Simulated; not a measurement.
Input file:

```
crystal:
  periodic: [false, false, false]
  atoms:
    - {symbol: C, position_ang: [-0.755586, 0.208785, -0.242162]}
    - {symbol: Cl, position_ang: [0.318415, 0.838821, 1.000965]}
    - {symbol: F, position_ang: [-0.053904, -0.223892, -1.271152]}
    - {symbol: F, position_ang: [-1.467424, -0.791824, 0.237898]}
    - {symbol: F, position_ang: [-1.576130, 1.154760, -0.654749]}
basis:
  gaussian: {orbitals: def2-TZVPD}
hamiltonian: {xc: {name: PBE0}}
output: {forces: true, orbitals: {seedname: orbitals}}
```

Launched as:

```sh
dft run input.yaml --threads 1 --pin off --max-ram 2610MiB --events-out events.jsonl --progress --plain --runs-dir runs
```

Geometry: PBE0-D3(BJ)/def2-SVP.

Computed with isolated molecule in a Gaussian basis; Kohn-Sham density functional theory, functional PBE0.

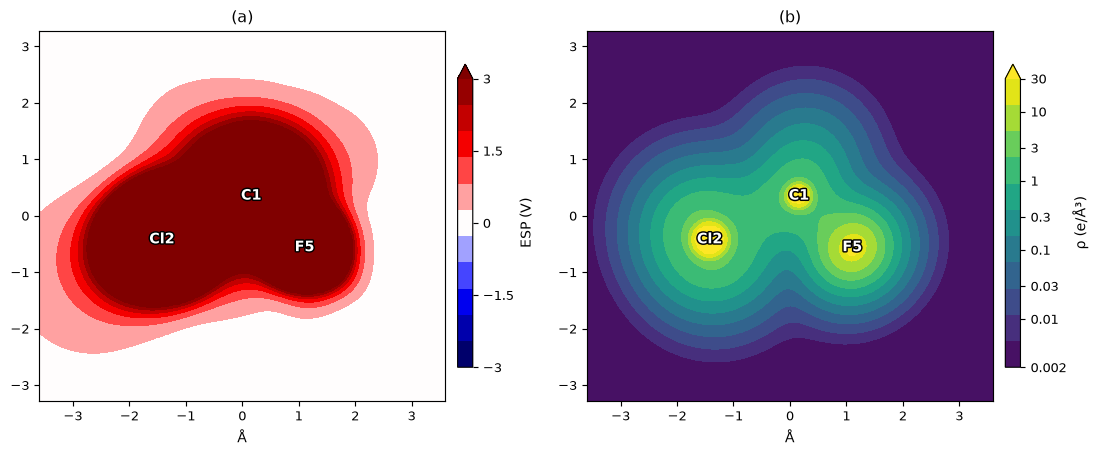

CClF₃. (a) electrostatic potential; (b) electron density on the plane of atoms Cl2, C1 and F5.

### Interpret the plot.

The plane passes through C, Cl and F nuclei.
C–F (1.32 Å): ρ is about 2.5 e/Å³ halfway.
C–Cl (1.76 Å): the density is about 1.5 e/Å³ at the midpoint.
The potential has no marked negative region in this plane.

Time and hardware: the run behind this (5 atoms in its input) took 4.8 s of wall time on one thread of Intel Xeon 6975P-C (Granite Rapids). The host was shared, so the time is rough. The program was a development build.
